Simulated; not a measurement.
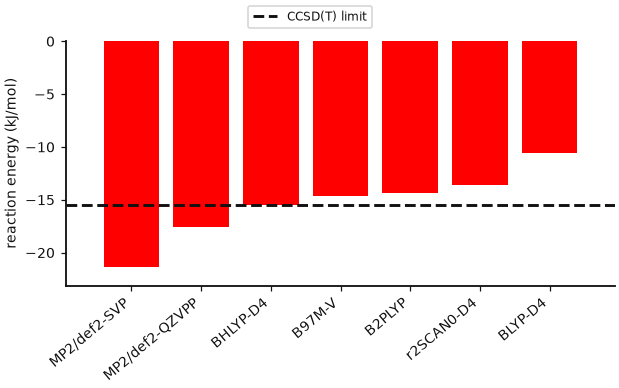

Electronic reaction energy of CH₆InN (C[NH][InH2]) + GaNH₄O ([NH2][GaH][OH]) → InGaNH₅O ([OH][GaH][NH][InH2]) + CH₅N (CN) (SMILES in brackets) at several levels (functionals in def2-TZVPP unless a basis is named), isolated molecules at PBE0-D4 triple-zeta geometries, minima by their frequencies, no zero-point or thermal terms. The line is frozen-core CCSD(T) at the basis limit (MP2 extrapolated from triple and quadruple zeta, plus CCSD(T) less MP2 in a smaller set). B2PLYP holds a correlation term that converges slowly with the basis, so part of the distance to the limit is basis error. No dispersion term is added to B2PLYP. The distance of MP2/def2-SVP and MP2/def2-QZVPP to the limit includes basis error. Core potentials past Kr.

> What do zero-point energy and temperature add?

Zero-point change 3.0 kJ/mol; at 298.15 K and 1 bar the CCSD(T) limit plus thermal terms gives an enthalpy of reaction of −12.6 and a free energy of −10.8 kJ/mol (harmonic PBE0-D4 modes, ideal gas).

> Which level comes closest to the line (CCSD(T) limit), and which misses most?

Closest BHLYP-D4 (−15.4 kJ/mol), against −15.5 kJ/mol; farthest MP2/def2-SVP (−21.4 kJ/mol).

Note: no scalar relativity up to krypton; outer-core shells are correlated without core-valence functions, which makes the correlated values less sure; spin-orbit coupling is left out, and with In it can shift these values; one conformer of each flexible molecule.
